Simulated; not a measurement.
**ZrO2: single-point calculation**

ZrO2 (6 atoms in the cell), computed with DFT r2SCAN, scalar-relativistic, plane waves, PAW, no spin polarisation.

The structure was made by swapping elements on the sites of another compound; it need not be a known phase. It belongs to a series of runs on one base structure; here: cubic Laves (C15) type (Fd-3m, No. 227). Figures and captions count atoms from 1; the log counts them from 0 in places.

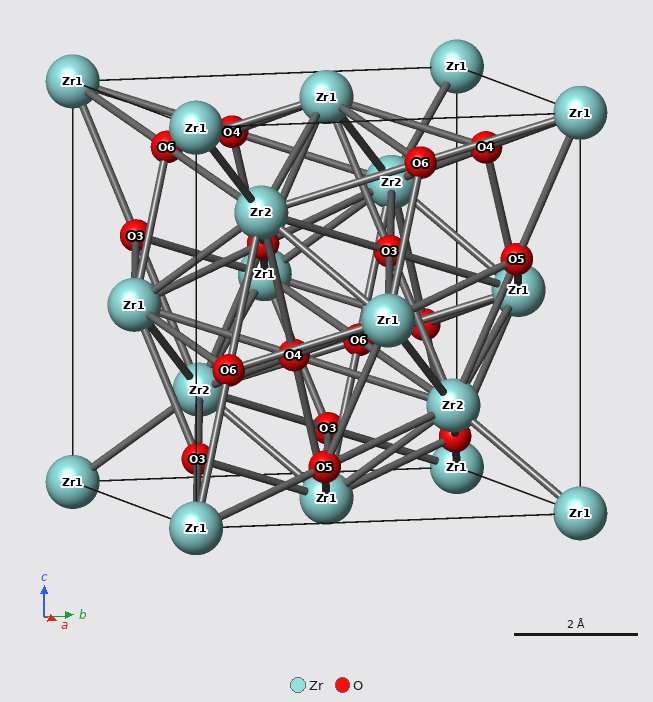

*The structure (ball-and-stick view of the cell 4 times as large as that of the calculation, set on its symmetry axes, seen slightly off an axis; atoms are numbered from 1 in the order of the input).*

Input:
```yaml
crystal:
  lattice:
    - [0.0, 3.2898736478, 3.2898736478]
    - [3.2898736478, 0.0, 3.2898736478]
    - [3.2898736478, 3.2898736478, 0.0]
  atoms:
    - { symbol: Zr, position: [0.0, 0.0, 0.0] }
    - { symbol: Zr, position: [0.25, 0.25, 0.25] }
    - { symbol: O, position: [0.625, 0.625, 0.625] }
    - { symbol: O, position: [0.125, 0.625, 0.625] }
    - { symbol: O, position: [0.625, 0.625, 0.125] }
    - { symbol: O, position: [0.625, 0.125, 0.625] }
basis:
  ecutwfc: 500
kpoints:
  mp_grid: { grid: [6, 6, 6] }
hamiltonian:
  xc: r2scan
scf:
  occupations: { method: gaussian, width: 0.1 }
  lower_state_search: "off"
output:
  forces: true
  stress: true
  eigenvalues: true
```

Run on 1 thread of AMD EPYC (Zen 5), 32 GiB of memory available, shared host.

Launch command:
```bash
dft run input.yaml --threads 1 --pin off --max-ram 3072MiB --backend cpu --events-out ev --progress --plain --runs-dir out
```

The program's output:
```
Engine: dft, x86_64-unknown-linux-gnu
Pseudopotentials: kind: paw
Pseudopotential: Zr, paw, valence charge 12, recommended cutoff 500 eV (meta_gga), Zr.paw
Pseudopotential: O, paw, valence charge 6, recommended cutoff 500 eV (meta_gga), O.paw
Functional definition: r2SCAN
  parameter k0 = 0.174
  parameter k1 = 0.065
  parameter a1 = 4.9479
  exchange = r2scan_x(k0 = k0, k1 = k1, a1 = a1)
  correlation = r2scan_c
Crystal: 6 atoms, lattice volume = 71.214 Å³
Basis set: ecut = 500 eV, 1807 PW (Γ), exchange–correlation on 144×144×144 points (64 copies of the dense FFT grid, shifted against one another)
Bands: 30, of which v1, the nominal top of the filled ones, is band 24 counted from 1 (23 counted from 0)
Symmetry: 48 space group operations
Space group: Fd-3m (ITA 227), of the structure as read, at distance tolerance 4.1e-5 Å
k-points: 16 of 216
Non-local potential: Zr, projectors of the file, l = 0: 3, l = 1: 2, l = 2: 2, l = 3: 2
Non-local potential: O, projectors of the file, l = 0: 2, l = 1: 2, l = 2: 1
PAW form: soft (Blöchl's): semilocal exchange-correlation on the pseudo side does not see the compensation charge
PAW frozen core: Zr, regenerated for the run's functional (the file was generated under x = pbe(κ = 0.804, μ = 0.2195149727645171), c = pbe(β = 0.06672455060314922))
PAW frozen core: O, regenerated for the run's functional (the file was generated under x = pbe(κ = 0.804, μ = 0.2195149727645171), c = pbe(β = 0.06672455060314922))
PAW one-centre angular grid: Zr, 590 points (default); XC on 160 Gauss nodes
PAW one-centre angular grid: O, 302 points (default); XC on 160 Gauss nodes
Initial density: superposition of atomic densities (neutral atoms: chi_scale 0, normalization atom), corrected by the library's trained network
Initial wavefunctions: pseudopotential atomic-orbital guess
Functional: x = r2scan, c = r2scan; τ floored in thin density (d = 2e-4 eV/Å³)
SCF iter   1: F=-10651.990861 eV  HF=-10653.957716 eV  |F-HF|=1.97e0  |Δ(HF+E_count)|=         —  Δρ=4.24e-2  dr2=2.40e0  dr2_τ=2.49e-1  ethr=1.77e-3  ⟨swp⟩=5.0  Hψ=2010  notcnv=0
preconditioner: auto → Kerker (q_TF=auto, 2.555 Å⁻¹)  [metal: Δε(μ)=0.024 eV  Ē_g=14.346 eV  σ=0.100 eV  W_gap=0.13  n_scr=14 (ndim 8)  ℏωp=29.2 eV  f_vac=0.000  D(μ)=11.51/eV (n_scr^D=180)]
SCF iter   2: F=-10650.017158 eV  HF=-10654.340006 eV  |F-HF|=4.32e0  |Δ(HF+E_count)|=   3.82e-1  Δρ=7.41e-2  dr2=4.92e0  dr2_τ=5.69e-1  ethr=1.77e-3  ⟨swp⟩=2.9  Hψ=1007  notcnv=0  defer=3
SCF iter   3: F=-10653.311001 eV  HF=-10654.052374 eV  |F-HF|=7.41e-1  |Δ(HF+E_count)|=   2.88e-1  Δρ=3.45e-2  dr2=8.82e-1  dr2_τ=2.07e-2  ethr=1.77e-3  ⟨swp⟩=2.1  Hψ=726  notcnv=0  defer=2
SCF iter   4: F=-10653.918312 eV  HF=-10654.004527 eV  |F-HF|=8.62e-2  |Δ(HF+E_count)|=   4.78e-2  Δρ=8.35e-3  dr2=9.66e-2  dr2_τ=4.72e-3  ethr=1.77e-3  ⟨swp⟩=2.0  Hψ=738  notcnv=0  defer=4
SCF iter   5: F=-10653.996039 eV  HF=-10653.999856 eV  |F-HF|=3.82e-3  |Δ(HF+E_count)|=   4.67e-3  Δρ=2.00e-3  dr2=4.35e-3  dr2_τ=5.27e-5  ethr=2.01e-4  ⟨swp⟩=1.0  Hψ=589  notcnv=0  defer=4
SCF iter   6: F=-10653.999304 eV  HF=-10653.999642 eV  |F-HF|=3.39e-4  |Δ(HF+E_count)|=   2.13e-4  Δρ=5.72e-4  dr2=3.82e-4  dr2_τ=1.22e-5  ethr=9.05e-6  ⟨swp⟩=1.0  Hψ=539  notcnv=0  defer=4
SCF iter   7: F=-10653.999617 eV  HF=-10653.999628 eV  |F-HF|=1.05e-5  |Δ(HF+E_count)|=   1.45e-5  Δρ=1.45e-4  dr2=1.65e-5  dr2_τ=1.09e-6  ethr=7.96e-7  ⟨swp⟩=1.1  Hψ=540  notcnv=0  defer=4
SCF iter   8: F=-10653.999627 eV  HF=-10653.999628 eV  |F-HF|=6.02e-7  |Δ(HF+E_count)|=   1.03e-7  Δρ=3.57e-5  dr2=8.98e-7  dr2_τ=1.11e-7  ethr=3.43e-8  ⟨swp⟩=1.7  Hψ=543  notcnv=0  defer=4
SCF iter   9: F=-10653.999628 eV  HF=-10653.999628 eV  |F-HF|=7.03e-8  |Δ(HF+E_count)|=   1.54e-8  Δρ=9.40e-6  dr2=9.76e-8  dr2_τ=1.05e-8  ethr=2.08e-10  ⟨swp⟩=4.4  Hψ=2000  notcnv=0
SCF 1 converged in 9 iterations: F = -10653.999628 eV  dr2 = 9.76e-8
  greatest PAW one-centre occupation: 0.989 electrons in one spin orbital (limit 2), on the Zr atom at site 1 (counted from 0), in its partial waves of l = 0
SCF converged after 9 iterations
Free energy (F): -10653.999628 eV
Harris-Foulkes:  -10653.999628 eV  (|F-HF|=7.03e-8)
Internal energy: -10653.962492 eV  (E = F + TS)
E sigma→0 (E₀):  -10653.981060 eV
Entropy (-TS):   -0.037135 eV (-6.189 meV/atom)
Fermi energy:    12.260414 eV
--- Per-component energies (eV) ---
  E_band       = -189.422455
  E_kinetic    = 1346.305291
  E_local      = -2060.202882  (includes V_loc(G=0)·N_el)
  E_nonlocal   = 351.122945
  E_hartree    = 628.312592
  E_xc         = -597.206660
  E_vxc        = -834.281038  (∫ρ·V_xc dr)
  E_paw        = -6575.283596  (= ΣΔE_a)
  E_vpaw       = -300.953285  (= ΣTr[D̂ρ^β])
  E_aug_tail   = 0.003798  (compensation charges beyond the density's cutoff)
  E_vtau       = 51.954192  (kinetic-family band-sum trace: ∫τ·v_τ [+ j·A + Jᵃ·Aᵃ] dr)
  E_ewald      = -3746.556733
  E_core_change = -0.457247  (= ΣΔE_core)
  E_smearing   = -0.037135  (= −TS)
  E_closure    = -0.000000  (closes the sum)
  Σ components = -10653.999628   (vs F -10653.999628, Δ=0.00e0)
--- Forces (eV/Å), atoms counted from 1 ---
  atom   1  Zr     0.00000000     0.00000000    -0.00000000
  atom   2  Zr    -0.00000000    -0.00000000     0.00000000
  atom   3  O      0.00000000    -0.00000000    -0.00000000
  atom   4  O      0.00000000    -0.00000000     0.00000000
  atom   5  O      0.00000000    -0.00000000    -0.00000000
  atom   6  O      0.00000000    -0.00000000     0.00000000
  max |Σ_I F_I| component: 6.94e-18 eV/Å
--- Stress (GPa, compression-positive) ---
      -15.694403      -0.000000      -0.000000
        0.000000     -15.694403      -0.000000
        0.000000       0.000000     -15.694403
  P = ⅓ Tr σ = -15.6944 GPa (-156.944 kbar)
--- Band table (eV; the first three rows and the last of 16) ---
  k-point 0: bands = ["-39.3643", "-39.0032", "-16.8829", "-16.8829", "-16.8829", "-16.1728", "-16.1728", "-16.1728", "-8.4749", "-5.6439", "-5.6439", "-5.6439", "5.8209", "6.5547", "6.5547", "6.5547", "6.5806", "6.5806", "11.3864", "11.3864", "11.3864", "12.2089", "12.2089", "12.2089", "12.7347", "12.7347", "12.7347", "13.4870", "15.2260", "15.2260"]
  k-point 1: bands = ["-39.3467", "-39.0213", "-16.9048", "-16.9048", "-16.8852", "-16.1859", "-16.1501", "-16.1501", "-8.3239", "-5.8267", "-5.6579", "-5.6579", "6.0534", "6.5403", "6.6693", "6.6693", "6.8481", "6.8481", "10.7332", "10.7332", "11.3964", "12.0008", "12.4046", "12.5403", "12.5403", "12.6636", "12.6636", "14.2684", "15.0524", "15.0524"]
  k-point 2: bands = ["-39.3039", "-39.0652", "-16.9448", "-16.9448", "-16.9022", "-16.1958", "-16.1083", "-16.1083", "-7.9530", "-6.2666", "-5.6848", "-5.6848", "6.1332", "6.9232", "6.9232", "7.2932", "7.5514", "7.5514", "9.6709", "9.6709", "10.9007", "11.4167", "12.0494", "12.5087", "12.5087", "12.9094", "12.9094", "14.4254", "14.5276", "14.5276"]
  k-point 15: bands = ["-39.1853", "-39.1853", "-17.0632", "-17.0632", "-16.5430", "-16.5430", "-16.0068", "-16.0068", "-7.1614", "-7.1614", "-5.6774", "-5.6774", "6.7360", "6.7360", "7.8494", "7.8494", "8.4643", "8.4643", "9.2099", "9.2099", "10.1274", "10.1274", "11.8417", "11.8417", "12.1081", "12.1081", "13.5554", "13.5554", "14.3301", "14.3301"]
```

Key numbers:

| quantity | value |
| --- | --- |
| outcome | converged |
| space group (tolerance 0.01 Å) | Fd-3m (227) |
| electrons treated | 48 |
| free energy | −10653.9996 eV |
| Fermi energy | 12.260 eV |
| gap on the k-point mesh | none (metallic) |
| pressure | −15.69 GPa |
| largest force (length of the vector) | under 0.001 eV/Å |
| wall time | 2.6 s |
| peak memory | 0.59 GiB |

Remarks:

The cell is under a tension of 15.7 GPa at this level, so it is not at its equilibrium volume.
